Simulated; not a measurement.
**CH8GaNO: density, localisation and related maps**

The calculation's input:

```
crystal:
  periodic: [false, false, false]
  atoms:
    - {symbol: C, position_ang: [-0.825756, 0.665817, 1.026546]}
    - {symbol: Ga, position_ang: [-1.418717, 0.469219, -0.856802]}
    - {symbol: N, position_ang: [-0.518906, -1.416362, -1.412360]}
    - {symbol: O, position_ang: [-0.277586, 1.246176, -2.088058]}
    - {symbol: H, position_ang: [0.273998, 0.615591, 1.087564]}
    - {symbol: H, position_ang: [-1.250029, -0.112271, 1.682663]}
    - {symbol: H, position_ang: [-1.135005, 1.643406, 1.430644]}
    - {symbol: H, position_ang: [-2.924406, 0.321680, -1.332304]}
    - {symbol: H, position_ang: [-1.127495, -2.107424, -1.852390]}
    - {symbol: H, position_ang: [0.038832, -1.880316, -0.694051]}
    - {symbol: H, position_ang: [0.110177, -1.027915, -2.123543]}
    - {symbol: H, position_ang: [-0.697432, 1.855469, -2.705746]}
basis:
  gaussian: {orbitals: def2-TZVPD}
hamiltonian: {xc: pbe0}
output: {forces: true, orbitals: {seedname: orbitals}}
```

Command:

```sh
dft run input.yaml --threads 2 --pin off --max-ram 4350MiB --events-out events.jsonl --progress --plain --runs-dir runs
```

Geometry: B3LYP-D3(BJ)/def2-SVP.

Computed with an electronic-structure code, isolated molecule in a Gaussian basis; Kohn-Sham density functional theory, functional PBE0.

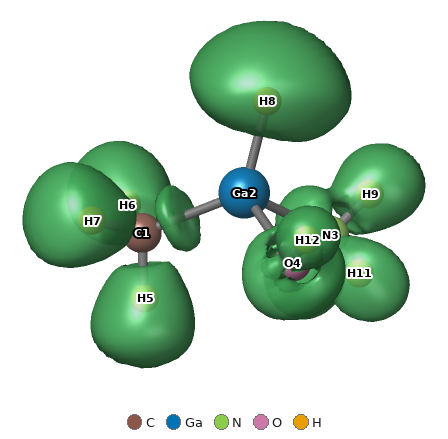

Figure 1. Isosurface of the ELF at 0.8 (green), seen from one side. Only the valence region is drawn (cores and ρ < 0.01 e/Å³ removed).

### Where are the electrons localised?

At this value the surface marks out four regions around hydrogen nuclei, one lobe of the valence shell of C pointing towards Ga (polar bonds), one joined region spread over several atoms (H, N), in which their bonds and any lone pairs are merged and one joined region spread over several atoms (H, O), in which their bonds and any lone pairs are merged. Along the contacts the grid gives the following. Ga–O (1.85 Å): the ELF peaks at about 0.85 in the valence shell of O, 0.6 Å from its nucleus, and is about 0.25 at the midpoint. C–Ga (1.98 Å): the ELF peaks at about 0.90 in the valence shell of C, 0.6 Å from its nucleus, and is about 0.55 at the midpoint.

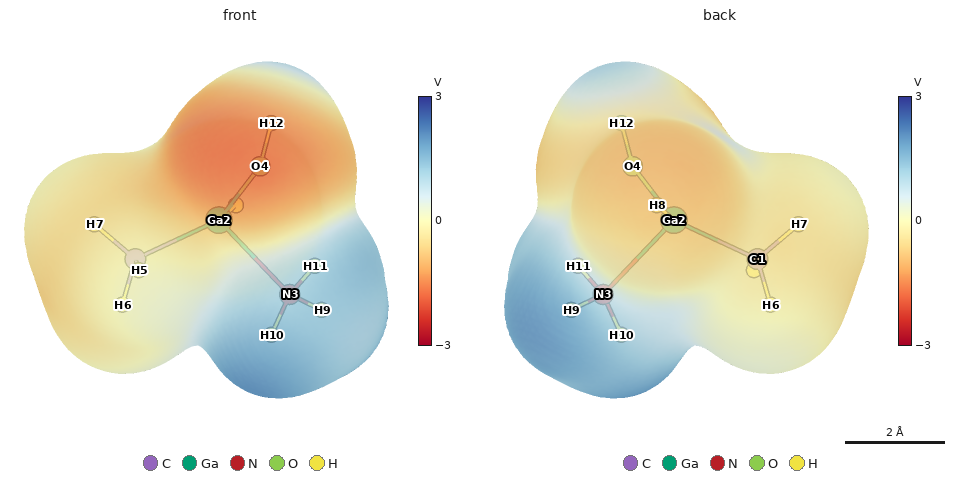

Figure 2. The molecular electrostatic potential painted on the density surface at 0.001 e/bohr³, seen from the front and from behind; red is negative and blue positive.

### Where is the surface potential most negative and most positive?

The most negative region (about −1.8 V) lies over O4, the most positive (about +2.0 V) over H9 and H10. O4 is a likely acceptor of a hydrogen bond.

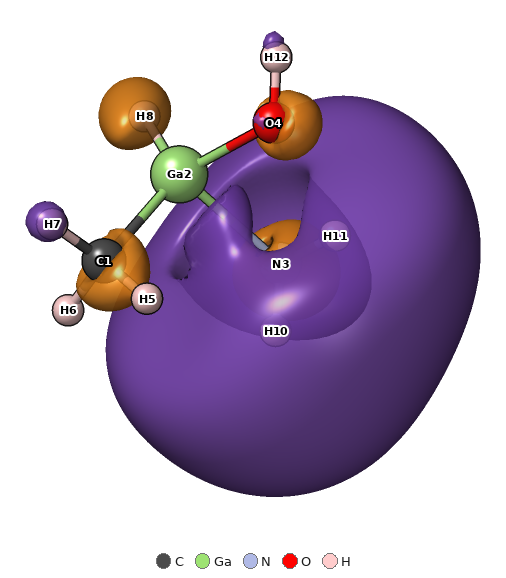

Figure 3. The LUMO at ±0.06 Å⁻³ᐟ² (orange and purple are the two phases), seen at an oblique angle.

### Describe this orbital and give its energy.

It lies mainly on H9 (about 25 %), H10 (about 20 %), Ga2 (about 15 %), H11 (about 10 %) and N3 (about 10 %). Its energy is −0.37 eV.

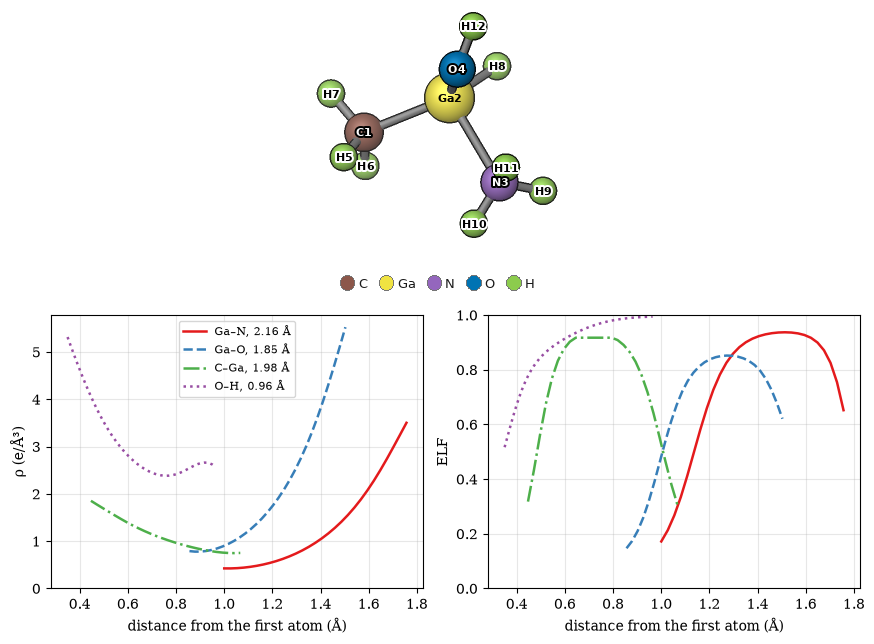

Figure 4. Total electron density and ELF along straight lines between neighbouring atoms. The curves leave out the atomic cores. The structure is drawn too.

### What can be read from the curves?

Ga–N (2.16 Å): ρ is about 0.44 e/Å³ halfway; the ELF peaks at about 0.95 in the valence shell of N, 0.6 Å from its nucleus, and is about 0.35 at the midpoint.
Ga–O (1.85 Å): ρ is about 0.79 e/Å³ halfway; the ELF peaks at about 0.85 in the valence shell of O, 0.6 Å from its nucleus, and is about 0.25 at the midpoint.
C–Ga (1.98 Å): the density is about 0.76 e/Å³ at the midpoint; the ELF peaks at about 0.90 in the valence shell of C, 0.6 Å from its nucleus, and is about 0.55 at the midpoint.
O–H (0.96 Å): ρ is about 3.7 e/Å³ halfway; the ELF climbs to about 1 towards the hydrogen, as it does in any bond to H: an ordinary covalent bond to hydrogen.

Cost: the run behind this (12 atoms in its input) took 7.8 s (wall time) on 2 threads of Arm Neoverse V2. The host was shared, and the program was a development build.
